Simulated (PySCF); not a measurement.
## Electronic structure of BBr (charge +1, doublet) in real space

| atom | x (Å) | y (Å) | z (Å) |
| --- | --- | --- | --- |
| B | 0.0000 | 0.0000 | -1.5393 |
| Br | 0.0000 | 0.0000 | 0.2147 |

Method: PySCF 2.14.0, PBE0/def2-TZVPPD, non-relativistic Hamiltonian with scalar-relativistic core potentials where named, at a bond length of 1.754 Å.

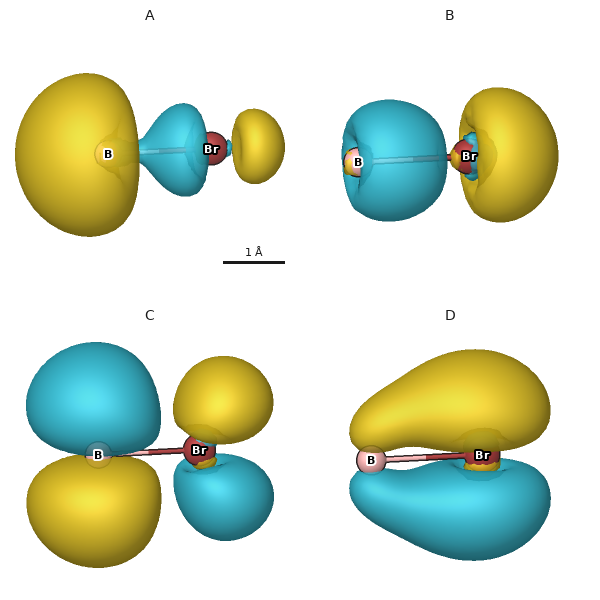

Figure 1. Four frontier β-spin orbitals, each drawn at the value that holds 80 % of its norm (yellow and cyan are the two phases), in no order; of a degenerate pair one member is drawn.

Q: Label each orbital by symmetry, say whether it is occupied, and order them by energy.

A: Orbital B: σ, occupied in this spin, −20.89 eV; mainly on Br (65 %).
Orbital D: π, occupied in this spin, −17.39 eV; mainly on Br (85 %).
Orbital A: σ, empty in this spin, −11.27 eV; mainly on B (90 %).
Orbital C: π, empty in this spin, −8.75 eV; antibonding, with a node between the atoms.

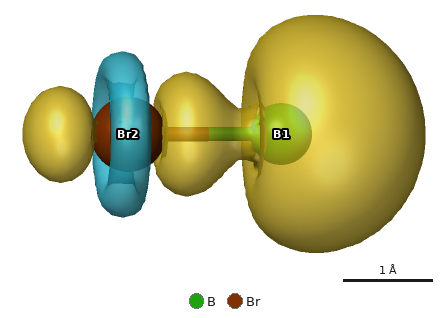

Figure 2. Isosurfaces of the spin density (α minus β) at +0.02 (yellow) and −0.02 e/Å³ (cyan), seen from one side.

Q: Where is the unpaired spin?

A: The unpaired spin (1 electron) lies mostly on B1 (about 0.9), in electrons by Hirshfeld's partition.

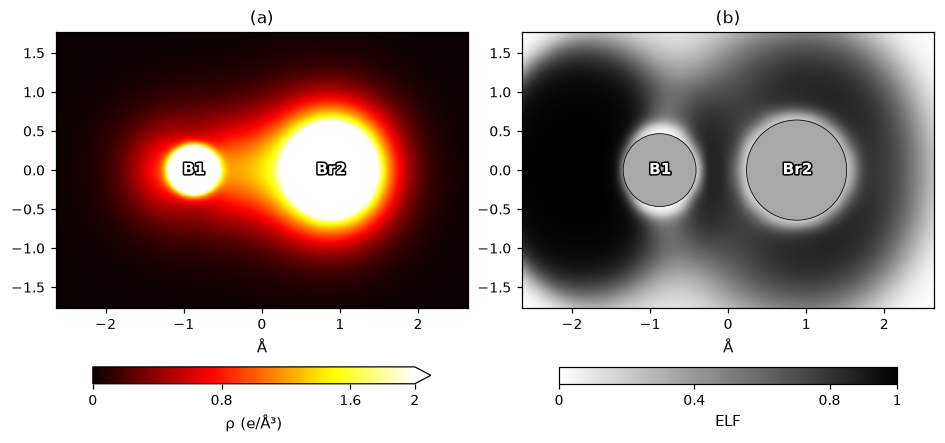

Figure 3. (a) total electron density; (b) electron localisation function on a plane that holds the molecular axis. Grey discs cover the atomic cores in the ELF map.

Q: What do the fields say about this system?

A: The plane passes through B and Br nuclei.
B–Br (1.75 Å): ρ at the midpoint is about 1.4 e/Å³; the ELF peaks at about 0.85 between the atoms; a short, strongly polar bond.
The ELF also peaks beside Br2 and B1, away from the bonds: non-bonding electrons, paired or unpaired.
